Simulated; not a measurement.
```xyz
6

C     0.5206   -0.2555    0.2814
Al   -0.6747   -1.1282   -0.9491
Mg    1.3645    0.3093   -1.6137
H     1.5050   -0.7605    0.3509
H     0.2087    0.0147    1.2954
H    -2.2727   -1.1735   -0.9685
```

Geometry: r2SCAN-D4/def2-TZVP.

The calculation used an electronic-structure code, isolated molecule in a Gaussian basis; Kohn-Sham density functional theory, functional PBE0.

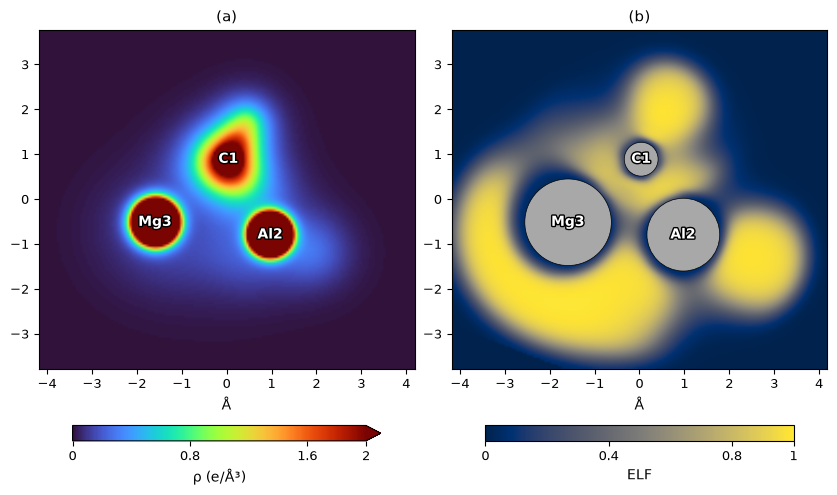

CH$_{3}$AlMg (SMILES [CH2]1[Mg][AlH]1). (a) total electron density; (b) ELF on the plane of atoms C1, Al2 and Mg3. Grey discs cover the atomic cores in the ELF map.

**Read the bonding off the picture.**

The plane passes through C, Al and Mg nuclei. C–Al (1.92 Å): the density is about 0.71 e/Å³ at the midpoint; the ELF peaks at about 0.90 between the atoms: a polar covalent bond. C–Mg (2.15 Å): ρ at the midpoint is about 0.37 e/Å³; the ELF peaks at about 0.80 in the valence shell of C, 0.7 Å from its nucleus, and is about 0.50 at the midpoint. Mg–Al (2.58 Å): the density is about 0.21 e/Å³ at the midpoint; the ELF is about 0.40 at the midpoint.

The run behind this (6 atoms in its input) took 2.9 s of wall time on 2 threads of Arm Neoverse V1. The command was `dft run input.yaml --threads 2 --pin off --max-ram 4350MiB --events-out events.jsonl --progress --plain --runs-dir runs`. The host was shared, so the time is rough. The program was a development build.
